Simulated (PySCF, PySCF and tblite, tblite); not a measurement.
# C₆H₆Cl₂: telling isomers apart by computed NMR, part 3 of 4

PySCF and tblite. Atoms count from 0.

## (16) GFN2-xTB relaxation, isomer D, conformer 1

What the job is given:

```
{"job": {"xc": "GFN2-xTB", "basis": "xTB", "kind": "relax"}, "charge": 0, "multiplicity": 1}
Cl     3.559100    -0.155000    -1.458200
C      2.537200    -0.341800    -0.094800
C      1.230800    -0.183300    -0.057800
C      0.221800     0.190300    -1.037400
C     -0.778500     0.090600    -0.109300
C     -2.316000     0.294200    -0.182400
Cl    -2.815700     1.456700     1.059200
C      0.173900    -0.292700     1.013800
H      3.108900    -0.632200     0.797500
H      0.269300     0.427900    -2.082100
H     -2.830600    -0.652900     0.001400
H     -2.620500     0.680800    -1.153200
H      0.012400    -1.295800     1.443200
H      0.247100     0.412900     1.837800
```

The log of the run:

```text
step      E/eV     max force
  0    -678.35092    1.946
  1    -678.44673    0.808
  2    -678.46649    0.605
  3    -678.47706    0.244
  4    -678.48329    0.191
  5    -678.48977    0.251
  6    -678.49571    0.168
  7    -678.49893    0.125
  8    -678.50029    0.087
  9    -678.50089    0.056
 10    -678.50126    0.049
 11    -678.50157    0.060
 12    -678.50191    0.063
 13    -678.50226    0.054
 14    -678.50255    0.046
 15    -678.50276    0.040
 16    -678.50276    0.040
 17    -678.50286    0.036
 18    -678.50320    0.037
 19    -678.50329    0.032
 20    -678.50342    0.035
 21    -678.50358    0.033
 22    -678.50368    0.029
 23    -678.50387    0.039
 24    -678.50407    0.037
 25    -678.50428    0.040
 26    -678.50444    0.044
 27    -678.50457    0.043
 28    -678.50472    0.040
 29    -678.50492    0.042
 30    -678.50512    0.037
 31    -678.50528    0.029
 32    -678.50537    0.024
 33    -678.50544    0.025
 34    -678.50553    0.029
 35    -678.50565    0.030
 36    -678.50578    0.032
 37    -678.50591    0.030
 38    -678.50607    0.036
 39    -678.50625    0.041
 40    -678.50648    0.051
 41    -678.50674    0.045
 42    -678.50705    0.047
 43    -678.50739    0.050
 44    -678.50767    0.043
 45    -678.50786    0.039
 46    -678.50801    0.031
 47    -678.50813    0.027
 48    -678.50825    0.030
 49    -678.50836    0.031
 50    -678.50848    0.033
 51    -678.50861    0.030
 52    -678.50875    0.031
 53    -678.50891    0.041
 54    -678.50907    0.043
 55    -678.50929    0.045
 56    -678.50958    0.046
 57    -678.50984    0.043
 58    -678.51006    0.031
 59    -678.51022    0.029
 60    -678.51036    0.030
 61    -678.51049    0.035
 62    -678.51059    0.028
 63    -678.51067    0.014
 64    -678.51069    0.009
 65    -678.51070    0.008
 66    -678.51072    0.008
 67    -678.51073    0.008
 68    -678.51073    0.005
 69    -678.51074    0.004
 70    -678.51074    0.005
 71    -678.51074    0.006
 72    -678.51075    0.009
 73    -678.51075    0.009
 74    -678.51076    0.005
 75    -678.51076    0.003
```

Relaxing gained 0.160 eV and moved the atoms by 0.16 Å on average (rms).

## (17) Shieldings, isomer D, conformer 1: mPW1PW91/pcSseg-1 in dichloromethane

What the job is given:

```
{"job": {"xc": "mPW1PW91", "basis": "pcSseg-1", "solvent": "dichloromethane", "kind": "nmr", "pop": false}, "charge": 0, "multiplicity": 1}
Cl     3.525045    -0.037856    -1.431502
C      2.536598    -0.337605    -0.054038
C      1.223443    -0.175781    -0.071746
C      0.204815     0.236399    -1.026988
C     -0.797353     0.069004    -0.141694
C     -2.255571     0.257542    -0.160033
Cl    -2.690178     1.694716     0.848605
C      0.130997    -0.369114     0.976031
H      3.081838    -0.666582     0.816499
H      0.259524     0.544641    -2.053561
H     -2.781662    -0.586576     0.287227
H     -2.626090     0.456844    -1.164949
H      0.000347    -1.391614     1.326058
H      0.187570     0.305508     1.827925
```

The log of the run:

```text
coarse grid: 13488 points
cycle   1  E = -1152.4303985447  dE =  1.232e+00  |g| = 3.219e-01  |ddm| = 3.675e+00
cycle   2  E = -1152.4282658363  dE =  2.133e-03  |g| = 3.564e-01  |ddm| = 7.267e-01
cycle   3  E = -1152.4572015518  dE = -2.894e-02  |g| = 8.399e-02  |ddm| = 3.658e-01
cycle   4  E = -1152.4587882033  dE = -1.587e-03  |g| = 2.714e-02  |ddm| = 8.781e-02
cycle   5  E = -1152.4589385863  dE = -1.504e-04  |g| = 8.040e-03  |ddm| = 2.759e-02
cycle   6  E = -1152.4589528994  dE = -1.431e-05  |g| = 2.827e-03  |ddm| = 8.885e-03
cycle   7  E = -1152.4589545753  dE = -1.676e-06  |g| = 1.141e-03  |ddm| = 3.274e-03
final grid: 122976 points
cycle   8  E = -1152.5046544145  dE = -3.251e-05  |g| = 5.563e-03  |ddm| = 3.542e-02
cycle   9  E = -1152.5046502490  dE =  4.165e-06  |g| = 6.585e-03  |ddm| = 1.156e-02
cycle  10  E = -1152.5046611518  dE = -1.090e-05  |g| = 1.605e-03  |ddm| = 7.069e-03
cycle  11  E = -1152.5046617445  dE = -5.927e-07  |g| = 3.243e-04  |ddm| = 1.520e-03
cycle  12  E = -1152.5046617693  dE = -2.482e-08  |g| = 6.370e-05  |ddm| = 3.592e-04
cycle  13  E = -1152.5046617702  dE = -8.756e-10  |g| = 1.889e-05  |ddm| = 9.037e-05
converged SCF energy = -1152.5046617702

GIAO shielding tensors (ppm)
atom      isotropic    diamagn.    paramagn.     s11        s22        s33       span
  0 Cl     789.861    1146.158    -356.297    577.792    804.730    987.061    409.269
  1 C       70.562     249.010    -178.448     -4.096     91.290    124.491    128.587
  2 C       41.110     259.211    -218.101    -66.133     40.752    148.710    214.843
  3 C       45.359     247.236    -201.877    -45.466     37.584    143.957    189.423
  4 C       25.282     260.805    -235.523    -89.997     19.067    146.776    236.773
  5 C      137.648     242.051    -104.403    111.464    137.354    164.125     52.661
  6 Cl     840.999    1145.418    -304.419    649.777    773.289   1099.932    450.155
  7 C      147.234     245.869     -98.635    137.484    145.795    158.423     20.939
  8 H       25.852      28.820      -2.968     20.853     27.722     28.981      8.128
  9 H       24.920      32.416      -7.496     22.879     24.358     27.524      4.645
 10 H       27.139      26.598       0.541     21.985     26.128     33.304     11.319
 11 H       26.989      26.820       0.169     21.523     26.445     32.998     11.475
 12 H       28.709      29.329      -0.621     25.098     27.854     33.175      8.077
 13 H       28.361      29.069      -0.708     24.809     28.648     31.625      6.817
```

Wall time 17 s (1 thread of AMD EPYC 9R45, shared host).

In short: HOMO -6.74 eV, LUMO -1.34 eV; dipole 2.54 D.

## (18) Single-point energy, isomer D, conformer 1: PBE0/def2-SVP in dichloromethane

The job, as its differences from that of step 17:

```diff
@@ -1,2 +1,2 @@
-{"job": {"xc": "mPW1PW91", "basis": "pcSseg-1", "solvent": "dichloromethane", "kind": "nmr", "pop": false}, "charge": 0, "multiplicity": 1}
+{"job": {"xc": "PBE0", "basis": "def2-SVP", "solvent": "dichloromethane", "kind": "sp"}, "charge": 0, "multiplicity": 1}
 Cl     3.525045    -0.037856    -1.431502
```

The log of the run:

```text
coarse grid: 13488 points
cycle   1  E = -1151.3939360609  dE =  1.158e+00  |g| = 3.084e-01  |ddm| = 4.277e+00
cycle   2  E = -1151.3914436434  dE =  2.492e-03  |g| = 3.386e-01  |ddm| = 7.996e-01
cycle   3  E = -1151.4187702155  dE = -2.733e-02  |g| = 8.287e-02  |ddm| = 4.390e-01
cycle   4  E = -1151.4204028567  dE = -1.633e-03  |g| = 2.111e-02  |ddm| = 9.947e-02
cycle   5  E = -1151.4204964276  dE = -9.357e-05  |g| = 8.628e-03  |ddm| = 2.945e-02
cycle   6  E = -1151.4205147105  dE = -1.828e-05  |g| = 1.979e-03  |ddm| = 1.016e-02
cycle   7  E = -1151.4205155668  dE = -8.562e-07  |g| = 7.982e-04  |ddm| = 2.813e-03
final grid: 122976 points
cycle   8  E = -1151.5468721709  dE = -2.395e-05  |g| = 6.430e-03  |ddm| = 2.993e-02
cycle   9  E = -1151.5468681011  dE =  4.070e-06  |g| = 7.524e-03  |ddm| = 1.622e-02
cycle  10  E = -1151.5468833284  dE = -1.523e-05  |g| = 1.539e-03  |ddm| = 9.719e-03
cycle  11  E = -1151.5468839232  dE = -5.948e-07  |g| = 2.802e-04  |ddm| = 1.787e-03
cycle  12  E = -1151.5468839433  dE = -2.015e-08  |g| = 4.525e-05  |ddm| = 4.308e-04
cycle  13  E = -1151.5468839438  dE = -4.507e-10  |g| = 1.883e-05  |ddm| = 7.773e-05
converged SCF energy = -1151.5468839438
```

It took 6.6 s on 1 thread of AMD EPYC 9R45, shared host.

This run: HOMO -6.57 eV, LUMO -1.13 eV; dipole 2.32 D.

## (19) The ensemble, isomer D: properties at mPW1PW91/pcSseg-1 in dichloromethane

What the job is given:

```
{"job": {"study": "conf", "smiles": "Cl/C=C1\\C=C(CCl)C1", "search": {"seed": 2278, "n_embed": 90, "ff_keep": 18, "window": 2.5, "nmax": 4, "temps": [250, 298.15, 350], "t_ref": 298.15, "order": 0.0005}, "level": {"nmr": {"xc": "mPW1PW91", "basis": "pcSseg-1", "solvent": "dichloromethane"}, "sp": {"xc": "PBE0", "basis": "def2-SVP", "solvent": "dichloromethane"}}, "kind": "conf"}, "charge": 0, "multiplicity": 1}
Cl     3.525045    -0.037856    -1.431502
C      2.536598    -0.337605    -0.054038
C      1.223443    -0.175781    -0.071746
C      0.204815     0.236399    -1.026988
C     -0.797353     0.069004    -0.141694
C     -2.255571     0.257542    -0.160033
Cl    -2.690178     1.694716     0.848605
C      0.130997    -0.369114     0.976031
H      3.081838    -0.666582     0.816499
H      0.259524     0.544641    -2.053561
H     -2.781662    -0.586576     0.287227
H     -2.626090     0.456844    -1.164949
H      0.000347    -1.391614     1.326058
H      0.187570     0.305508     1.827925
```

The log of the run:

```text
conformer  sym    E(xTB)   E(DFT)   G(298.15 K)  weight  dipole/D
    1     C1      0.000    0.000    0.000   1.0000    2.319

mean shielding (ppm) by class
class atoms           250 K   298.15 K      350 K
  0 Cl 0            789.861    789.861    789.861
  1 C  1             70.562     70.562     70.562
  2 C  2              41.11      41.11      41.11
  3 C  3             45.358     45.358     45.358
  4 C  4             25.282     25.282     25.282
  5 C  5            137.648    137.648    137.648
  6 Cl 6            840.999    840.999    840.999
  7 C  7            147.234    147.234    147.234
  8 H  8             25.852     25.852     25.852
  9 H  9              24.92      24.92      24.92
 10 H  10,11         27.064     27.064     27.064
 11 H  12,13         28.535     28.535     28.535
```

The search (ETKDG, MMFF94s, GFN2-xTB) embedded 90 structures, kept 1 distinct ones after the force field and 1 after xTB; 1 was carried on (window 2.5 kcal/mol at the search's own energies). Energies: PBE0/def2-SVP in dichloromethane with D3(BJ).

Conformer by conformer (298 K):

| no. | group | mirror pair | ΔE xTB | ΔE DFT | ΔG | weight (%) | μ (D) | C7–C4–C5–Cl6 (°) | A, B, C (GHz) |
| --- | --- | --- | --- | --- | --- | --- | --- | --- | --- |
| 1 | C1 | yes | 0.00 | 0.00 | 0.00 | 100.0 | 2.32 | 69 | 5.13, 0.49, 0.48 |

Energies in kcal/mol. ΔG holds xTB vibrations and rotation, symmetry numbers and mirror pairs.

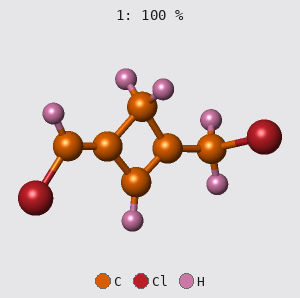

The one conformer.

Shifts against references run at the same level ($^{13}$C TMS 186.9, $^{1}$H TMS 31.74 ppm of shielding), by class of atoms, at 298 K:

| atoms | environment | average |
| --- | --- | --- |
| C4 | fully substituted alkene carbon | 161.6 |
| C2 | fully substituted alkene carbon | 145.8 |
| C3 | alkene CH | 141.5 |
| C1 | alkene CH | 116.3 |
| C5 | allylic sp3 CH2 bonded to Cl | 49.2 |
| C7 | allylic sp3 CH2 | 39.6 |
| H9 | hydrogen on an alkene CH | 6.82 |
| H8 | hydrogen on an alkene CH | 5.89 |
| H10, H11 | hydrogen on an allylic sp3 CH2 bonded to Cl | 4.68 |
| H12, H13 | hydrogen on an allylic sp3 CH2 | 3.21 |
| Cl0 | chlorine bonded to C | 790 (σ) |
| Cl6 | chlorine bonded to C | 841 (σ) |

Effective distances for nuclear Overhauser effects, ⟨r⁻⁶⟩^(−1/6) over all pairs of two classes (Å): H8···H12 3.21; H9···H10 3.30; H10···H12 3.50; H9···H12 3.90.

## (20) GFN2-xTB relaxation, isomer E, conformer 1

What the job is given:

```
{"job": {"xc": "GFN2-xTB", "basis": "xTB", "kind": "relax"}, "charge": 0, "multiplicity": 1}
C     -2.577100    -0.234700     0.071800
C     -1.257900    -0.133300     0.037500
C     -0.179700    -0.995400     0.501100
C      0.767400    -0.121700     0.068100
C      2.315000    -0.142400     0.115300
C     -0.250700     0.898200    -0.463900
Cl    -0.207900     1.153300    -2.270300
Cl    -0.247100     2.508200     0.408100
H     -3.195100     0.558300    -0.338500
H     -3.076200    -1.100700     0.508700
H     -0.176500    -1.963600     0.987800
H      2.710000    -0.106000    -0.908500
H      2.683300     0.727900     0.670400
H      2.692000    -1.048600     0.590300
```

The log of the run:

```text
step      E/eV     max force
  0    -678.36650    1.871
  1    -678.48310    0.921
  2    -678.54645    1.020
  3    -678.57624    0.729
  4    -678.58724    0.197
  5    -678.59064    0.193
  6    -678.59528    0.183
  7    -678.59787    0.164
  8    -678.60009    0.136
  9    -678.60169    0.116
 10    -678.60305    0.094
 11    -678.60423    0.096
 12    -678.60568    0.103
 13    -678.60720    0.099
 14    -678.60849    0.098
 15    -678.60948    0.075
 16    -678.61044    0.082
 17    -678.61159    0.107
 18    -678.61282    0.115
 19    -678.61386    0.077
 20    -678.61460    0.064
 21    -678.61508    0.067
 22    -678.61536    0.052
 23    -678.61552    0.036
 24    -678.61552    0.036
 25    -678.61559    0.031
 26    -678.61573    0.047
 27    -678.61577    0.041
 28    -678.61580    0.031
 29    -678.61587    0.014
 30    -678.61588    0.013
 31    -678.61589    0.007
 32    -678.61589    0.007
 33    -678.61590    0.006
 34    -678.61590    0.005
 35    -678.61590    0.004
 36    -678.61591    0.004
 37    -678.61591    0.004
```

The energy fell by 0.249 eV, and the atoms moved 0.08 Å (root mean square).

## (21) Shieldings, isomer E, conformer 1: mPW1PW91/pcSseg-1 in dichloromethane

What the job is given:

```
{"job": {"xc": "mPW1PW91", "basis": "pcSseg-1", "solvent": "dichloromethane", "kind": "nmr", "pop": false}, "charge": 0, "multiplicity": 1}
C     -2.577718    -0.191949     0.051924
C     -1.258718    -0.173231     0.064363
C     -0.157051    -1.023968     0.514054
C      0.803548    -0.174579     0.100604
C      2.274000    -0.109752     0.093261
C     -0.210142     0.821859    -0.421767
Cl    -0.175972     1.085858    -2.176627
Cl    -0.220359     2.393307     0.403364
H     -3.146390     0.619153    -0.368121
H     -3.126481    -1.021558     0.462771
H     -0.145012    -1.980877     0.998809
H      2.634431    -0.033013    -0.932851
H      2.606341     0.781557     0.625834
H      2.698844    -0.993281     0.562216
```

The log of the run:

```text
coarse grid: 13488 points
cycle   1  E = -1152.3971794424  dE =  1.269e+00  |g| = 4.963e-01  |ddm| = 3.813e+00
cycle   2  E = -1152.3335269682  dE =  6.365e-02  |g| = 7.424e-01  |ddm| = 1.247e+00
cycle   3  E = -1152.4576758568  dE = -1.241e-01  |g| = 1.061e-01  |ddm| = 9.251e-01
cycle   4  E = -1152.4602883697  dE = -2.613e-03  |g| = 3.954e-02  |ddm| = 1.626e-01
cycle   5  E = -1152.4606444456  dE = -3.561e-04  |g| = 1.407e-02  |ddm| = 4.577e-02
cycle   6  E = -1152.4606910637  dE = -4.662e-05  |g| = 2.485e-03  |ddm| = 1.632e-02
cycle   7  E = -1152.4606925440  dE = -1.480e-06  |g| = 9.237e-04  |ddm| = 3.844e-03
final grid: 122976 points
cycle   8  E = -1152.5066314950  dE = -3.380e-05  |g| = 5.191e-03  |ddm| = 4.334e-02
cycle   9  E = -1152.5066310595  dE =  4.355e-07  |g| = 5.091e-03  |ddm| = 1.177e-02
cycle  10  E = -1152.5066376820  dE = -6.623e-06  |g| = 1.167e-03  |ddm| = 6.818e-03
cycle  11  E = -1152.5066379586  dE = -2.766e-07  |g| = 3.230e-04  |ddm| = 1.501e-03
cycle  12  E = -1152.5066379832  dE = -2.466e-08  |g| = 6.797e-05  |ddm| = 3.295e-04
cycle  13  E = -1152.5066379841  dE = -8.663e-10  |g| = 3.238e-05  |ddm| = 9.321e-05
cycle  14  E = -1152.5066379844  dE = -2.624e-10  |g| = 6.512e-06  |ddm| = 3.076e-05
converged SCF energy = -1152.5066379844

GIAO shielding tensors (ppm)
atom      isotropic    diamagn.    paramagn.     s11        s22        s33       span
  0 C       83.634     252.574    -168.940     -5.338     82.378    173.862    179.200
  1 C       24.527     260.383    -235.855    -80.713     26.801    127.495    208.208
  2 C       42.033     243.271    -201.238    -53.246     39.263    140.081    193.327
  3 C       15.630     260.818    -245.188    -95.641     13.867    128.663    224.304
  4 C      173.445     244.248     -70.803    161.168    173.127    186.041     24.874
  5 C       90.012     245.008    -154.995     74.215     86.992    108.831     34.616
  6 Cl     663.696    1147.336    -483.640    331.944    626.440   1032.704    700.760
  7 Cl     663.740    1147.339    -483.599    331.936    626.501   1032.784    700.848
  8 H       26.350      29.670      -3.321     23.596     24.680     30.773      7.176
  9 H       26.556      29.057      -2.502     24.791     25.021     29.855      5.064
 10 H       25.011      32.603      -7.592     23.833     24.165     27.036      3.203
 11 H       29.453      26.903       2.551     24.670     28.727     34.962     10.292
 12 H       29.457      26.935       2.522     24.666     28.801     34.904     10.238
 13 H       29.450      27.036       2.414     25.007     27.447     35.896     10.889
```

Wall time 18 s (1 thread of AMD EPYC 9R45, shared host).

This run: HOMO -6.96 eV, LUMO -0.95 eV; dipole 3.33 D.

## (22) Single-point energy, isomer E, conformer 1: PBE0/def2-SVP in dichloromethane

The job, as its differences from that of step 21:

```diff
@@ -1,2 +1,2 @@
-{"job": {"xc": "mPW1PW91", "basis": "pcSseg-1", "solvent": "dichloromethane", "kind": "nmr", "pop": false}, "charge": 0, "multiplicity": 1}
+{"job": {"xc": "PBE0", "basis": "def2-SVP", "solvent": "dichloromethane", "kind": "sp"}, "charge": 0, "multiplicity": 1}
 C     -2.577718    -0.191949     0.051924
```

The log of the run:

```text
coarse grid: 13488 points
cycle   1  E = -1151.3607595176  dE =  1.197e+00  |g| = 4.850e-01  |ddm| = 4.685e+00
cycle   2  E = -1151.2933220046  dE =  6.744e-02  |g| = 7.343e-01  |ddm| = 1.335e+00
cycle   3  E = -1151.4197689926  dE = -1.264e-01  |g| = 1.004e-01  |ddm| = 9.763e-01
cycle   4  E = -1151.4221917959  dE = -2.423e-03  |g| = 3.550e-02  |ddm| = 1.763e-01
cycle   5  E = -1151.4224825194  dE = -2.907e-04  |g| = 1.305e-02  |ddm| = 4.666e-02
cycle   6  E = -1151.4225238433  dE = -4.132e-05  |g| = 2.648e-03  |ddm| = 1.887e-02
cycle   7  E = -1151.4225257074  dE = -1.864e-06  |g| = 4.225e-04  |ddm| = 3.973e-03
final grid: 122976 points
cycle   8  E = -1151.5491454266  dE = -2.498e-05  |g| = 6.154e-03  |ddm| = 2.787e-02
cycle   9  E = -1151.5491442115  dE =  1.215e-06  |g| = 6.562e-03  |ddm| = 1.827e-02
cycle  10  E = -1151.5491556158  dE = -1.140e-05  |g| = 1.542e-03  |ddm| = 1.036e-02
cycle  11  E = -1151.5491561926  dE = -5.769e-07  |g| = 2.029e-04  |ddm| = 1.798e-03
cycle  12  E = -1151.5491562029  dE = -1.022e-08  |g| = 5.616e-05  |ddm| = 3.394e-04
cycle  13  E = -1151.5491562034  dE = -5.784e-10  |g| = 3.032e-05  |ddm| = 9.587e-05
converged SCF energy = -1151.5491562034
```

Run time: 7 s. Hardware: 1 thread of AMD EPYC 9R45, shared host.

In short: HOMO -6.84 eV, LUMO -0.81 eV; dipole 3.02 D.

## (23) Averages, isomer E: properties at mPW1PW91/pcSseg-1 in dichloromethane

What the job is given:

```
{"job": {"study": "conf", "smiles": "C=C1C=C(C)C1(Cl)Cl", "search": {"seed": 2278, "n_embed": 90, "ff_keep": 18, "window": 2.5, "nmax": 4, "temps": [250, 298.15, 350], "t_ref": 298.15, "order": 0.0005}, "level": {"nmr": {"xc": "mPW1PW91", "basis": "pcSseg-1", "solvent": "dichloromethane"}, "sp": {"xc": "PBE0", "basis": "def2-SVP", "solvent": "dichloromethane"}}, "kind": "conf"}, "charge": 0, "multiplicity": 1}
C     -2.577718    -0.191949     0.051924
C     -1.258718    -0.173231     0.064363
C     -0.157051    -1.023968     0.514054
C      0.803548    -0.174579     0.100604
C      2.274000    -0.109752     0.093261
C     -0.210142     0.821859    -0.421767
Cl    -0.175972     1.085858    -2.176627
Cl    -0.220359     2.393307     0.403364
H     -3.146390     0.619153    -0.368121
H     -3.126481    -1.021558     0.462771
H     -0.145012    -1.980877     0.998809
H      2.634431    -0.033013    -0.932851
H      2.606341     0.781557     0.625834
H      2.698844    -0.993281     0.562216
```

The log of the run:

```text
conformer  sym    E(xTB)   E(DFT)   G(298.15 K)  weight  dipole/D
    1     Cs      0.000    0.000    0.000   1.0000    3.017

mean shielding (ppm) by class
class atoms           250 K   298.15 K      350 K
  0 C  0             83.634     83.634     83.634
  1 C  1             24.527     24.527     24.527
  2 C  2             42.033     42.033     42.033
  3 C  3              15.63      15.63      15.63
  4 C  4            173.445    173.445    173.445
  5 C  5             90.012     90.012     90.012
  6 Cl 6,7          663.718    663.718    663.718
  7 H  8              26.35      26.35      26.35
  8 H  9             26.556     26.556     26.556
  9 H  10            25.011     25.011     25.011
 10 H  11,12,13      29.454     29.454     29.454
```

The search (ETKDG, MMFF94s, GFN2-xTB) embedded 90 structures, kept 2 distinct ones after the force field and 1 after xTB; 1 was carried on (window 2.5 kcal/mol at the search's own energies). Energies: PBE0/def2-SVP in dichloromethane with D3(BJ).

The conformers at 298 K:

| no. | group | mirror pair | ΔE xTB | ΔE DFT | ΔG | weight (%) | μ (D) | A, B, C (GHz) |
| --- | --- | --- | --- | --- | --- | --- | --- | --- |
| 1 | Cs | no | 0.00 | 0.00 | 0.00 | 100.0 | 3.02 | 1.45, 1.41, 1.23 |

Energies in kcal/mol. ΔG holds xTB vibrations and rotation, symmetry numbers and mirror pairs.

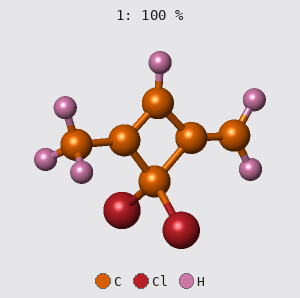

The one conformer.

Shifts against references run at the same level ($^{13}$C TMS 186.9, $^{1}$H TMS 31.74 ppm of shielding), by class of atoms, at 298 K:

| atoms | environment | average |
| --- | --- | --- |
| C3 | fully substituted alkene carbon | 171.2 |
| C1 | fully substituted alkene carbon | 162.3 |
| C2 | alkene CH | 144.8 |
| C0 | terminal =CH2 carbon | 103.2 |
| C5 | allylic fully substituted sp3 carbon bonded to 2 Cl | 96.8 |
| C4 | allylic methyl carbon | 13.4 |
| H10 | hydrogen on an alkene CH | 6.73 |
| H8 | hydrogen on a terminal =CH2 carbon | 5.39 |
| H9 | hydrogen on a terminal =CH2 carbon | 5.19 |
| H11, H12, H13 | hydrogen on an allylic methyl carbon | 2.29 |
| Cl6, Cl7 | chlorine bonded to C | 664 (σ) |

Effective distances for nuclear Overhauser effects, ⟨r⁻⁶⟩^(−1/6) over all pairs of two classes (Å): H8···H9 1.84; H9···H10 3.18; H10···H11 3.44.

(Continued in part 4 of 4.)
